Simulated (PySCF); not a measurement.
**Run report: PF6 (charge −1), NMR shielding calculation**

The run: NMR shielding calculation of PF6 (hexafluorophosphate), charge −1. Method and program: GIAO PBE0/pcSseg-1 NMR shielding, non-relativistic, gas phase (PySCF 2.14.0).

The geometry comes from this level: GFN2-xTB. Figures and captions count atoms from 1; the log counts them from 0 in places.

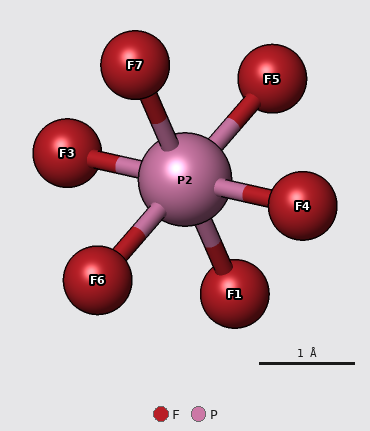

The input geometry (ball-and-stick view, seen at a tilt; atoms are numbered from 1 in the order of the input).

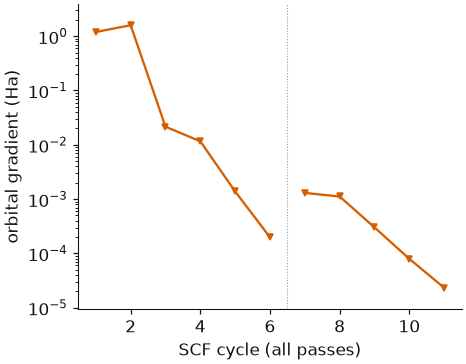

Convergence of the self-consistent field: orbital gradient against the SCF cycle. The dotted line marks the change from a coarse to the final integration grid. The first 6 cycles use a coarse grid, the final grid takes over at cycle 7, and the field converges after 11 cycles in all.

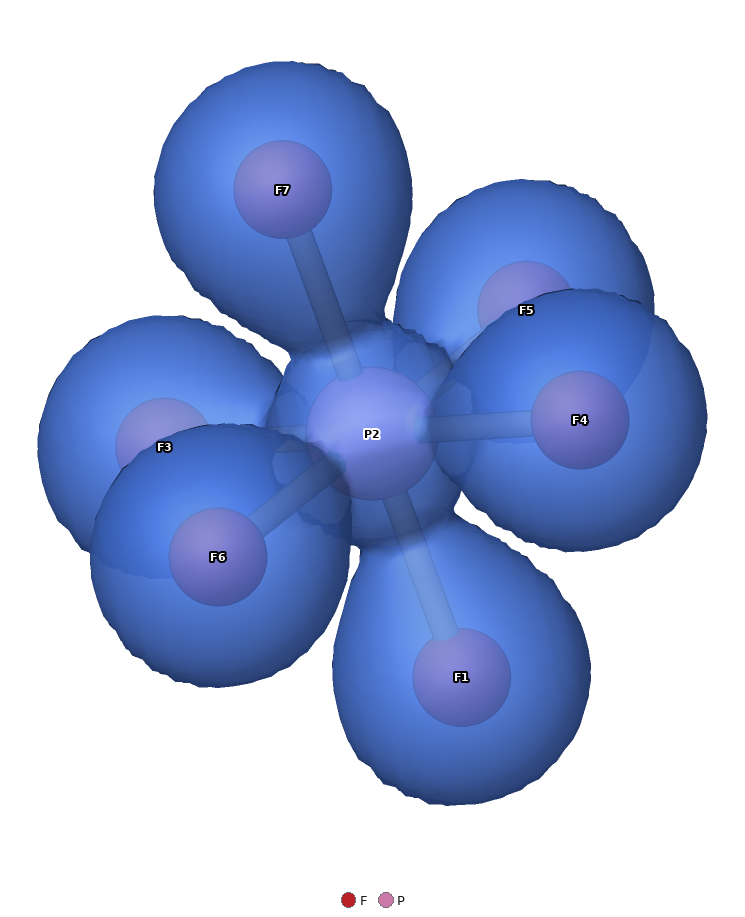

Isosurface of the electron density at 0.8 e/Å³ (blue), seen at a tilt. At this value the surface is in one piece. On the grid the lowest density along these lines, outside the cores, is 1 e/Å³ (P–F, 1.63 Å).

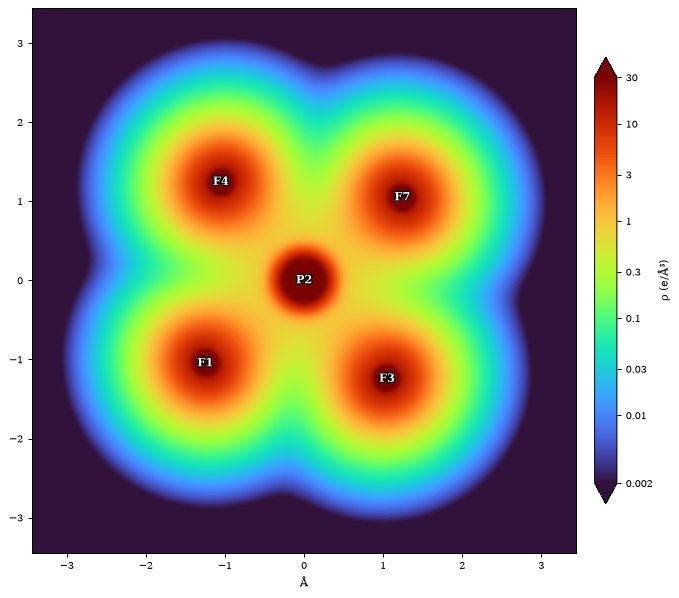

Total electron density on the plane of atoms F1, P2 and F3.

The input that produced these results follows, with the program's output.

## Input file
```
{"job": {"kind": "nmr", "xc": "PBE0", "basis": "pcSseg-1"}, "charge": -1, "multiplicity": 1}
F     -0.618281    -1.489140     0.220833
P      0.000454     0.000676    -0.003844
F      0.928687    -0.566989    -1.215911
F     -0.927792     0.568229     1.208208
F      1.187125    -0.331277     1.061597
F     -1.186071     0.332679    -1.069295
F      0.619211     1.490726    -0.228666
```

The first line tells a small driver script what to run in PySCF; the rest is the geometry in Å.

Run as:
```bash
OMP_NUM_THREADS=1 python <driver script> task.json out
```

## The program's output
```
coarse grid: 8144 points
cycle   1  E = -939.6539818251  dE =  9.847e-01  |g| = 1.194e+00  |ddm| = 2.542e+00
cycle   2  E = -939.5115751138  dE =  1.424e-01  |g| = 1.593e+00  |ddm| = 1.585e+00
cycle   3  E = -939.8645237191  dE = -3.529e-01  |g| = 2.156e-02  |ddm| = 9.059e-01
cycle   4  E = -939.8645718130  dE = -4.809e-05  |g| = 1.159e-02  |ddm| = 2.557e-02
cycle   5  E = -939.8645969386  dE = -2.513e-05  |g| = 1.381e-03  |ddm| = 1.043e-02
cycle   6  E = -939.8645971277  dE = -1.890e-07  |g| = 1.979e-04  |ddm| = 6.142e-04
final grid: 81552 points
cycle   7  E = -939.9391187375  dE = -2.843e-05  |g| = 1.300e-03  |ddm| = 1.100e-02
cycle   8  E = -939.9391187921  dE = -5.456e-08  |g| = 1.117e-03  |ddm| = 1.377e-03
cycle   9  E = -939.9391189756  dE = -1.835e-07  |g| = 3.019e-04  |ddm| = 8.658e-04
cycle  10  E = -939.9391189865  dE = -1.090e-08  |g| = 7.961e-05  |ddm| = 1.452e-04
cycle  11  E = -939.9391189874  dE = -9.170e-10  |g| = 2.331e-05  |ddm| = 5.607e-05
converged SCF energy = -939.9391189874

GIAO shielding tensors (ppm)
atom      isotropic    diamagn.    paramagn.     s11        s22        s33       span
  0 F      257.110     474.869    -217.759    187.233    187.345    396.753    209.520
  1 P      441.771     949.631    -507.860    441.758    441.769    441.787      0.029
  2 F      257.085     474.855    -217.770    187.250    187.258    396.747    209.497
  3 F      257.097     474.872    -217.775    187.270    187.280    396.740    209.470
  4 F      257.074     474.875    -217.802    187.173    187.255    396.793    209.620
  5 F      257.089     474.860    -217.771    187.205    187.287    396.775    209.569
  6 F      257.060     474.865    -217.805    187.135    187.246    396.798    209.663
```

## Summary

- outcome: converged
- total energy: −939.939119 hartree
- HOMO: −5.31 eV
- LUMO: 7.57 eV
- isotropic shielding, F: 257.1 to 257.1 ppm
- isotropic shielding, P: 441.8 ppm
- hardware: 1 CPU thread, shared host
- wall time: 11 s
- peak memory: 0.6 GiB

Hardware: one thread of Arm Neoverse V1. The machine was shared with other jobs.
